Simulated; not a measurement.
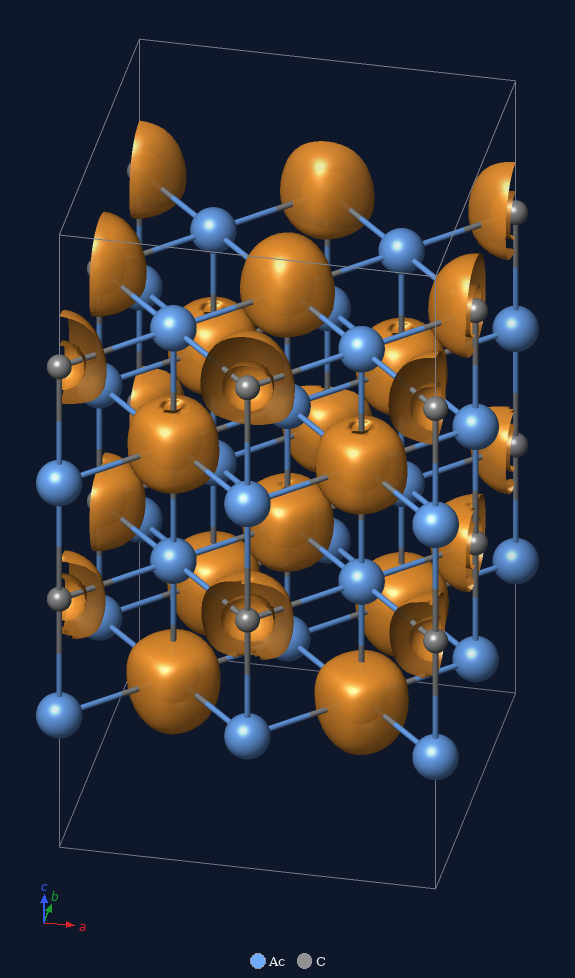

Figure 1: AcC (slab). Isosurface of the electron localisation function at 0.75 (orange), seen at an oblique angle. Only the valence region is drawn (cores and ρ < 0.01 e/Å³ removed). Sticks mark near contacts.

Built by placing these elements on a known structure type; not relaxed (largest force 0.5 eV/Å).

Level of theory: DFT PBE, scalar-relativistic, plane waves, PAW.

Core electrons are frozen (PAW), and the valence fields are smoothed inside the atomic spheres.

The calculation's input:

```
crystal:
  lattice:
    - [3.9874582609, 0.0, 0.0]
    - [0.0, 3.9874582609, 0.0]
    - [0.0, 0.0, 23.458676328]
  atoms:
    - { symbol: Ac, position: [0.0, 0.0, 0.3197111335] }
    - { symbol: C, position: [0.5, 0.5, 0.3197111335] }
    - { symbol: Ac, position: [0.5, 0.5, 0.4399037112] }
    - { symbol: C, position: [0.0, 0.0, 0.4399037112] }
    - { symbol: Ac, position: [0.0, 0.0, 0.5600962888] }
    - { symbol: C, position: [0.5, 0.5, 0.5600962888] }
    - { symbol: Ac, position: [0.5, 0.5, 0.6802888665] }
    - { symbol: C, position: [0.0, 0.0, 0.6802888665] }
basis:
  ecutwfc: 600
  ecutrho_ratio: 5
kpoints:
  mp_grid: { grid: [9, 9, 1] }
hamiltonian:
  xc: pbe
scf:
  occupations: { method: gaussian, width: 0.1 }
output:
  forces: true
  eigenvalues: true
  write_density: true
  write_potential: true
  elf: true
  volumetric_format: npy
efield:
  axis: 3
  dipole_correction: true
  ramp_width: 0.04
```

Command:

```sh
dft run input.yaml --threads 2 --pin off --max-ram 4096MiB --backend cpu --events-out ev --progress --plain --runs-dir out
```

Describe the localisation domains.

Answer. At this value the surface marks out four regions wrapped around C (the valence shell of each), counted in one cell of 8 atoms. Counts are for one cell; the picture repeats the cell along the surface. Along the contacts the grid gives the following. Ac–C (2.82 Å): the ELF peaks at about 0.80 in the valence shell of C, 0.7 Å from its nucleus, and drops to about 0.20 between the two atoms; no localised pair shows between them.

Does the calculation give a band gap?

Answer. It is metallic or semimetallic at this level of theory: no gap opens.

Run time: the PBE single point behind this (8 atoms in its input) needed 42 s of wall time on 2 threads of Arm Neoverse V2, with a peak memory of 1.4 GiB. The host was shared, and the program was a development build.
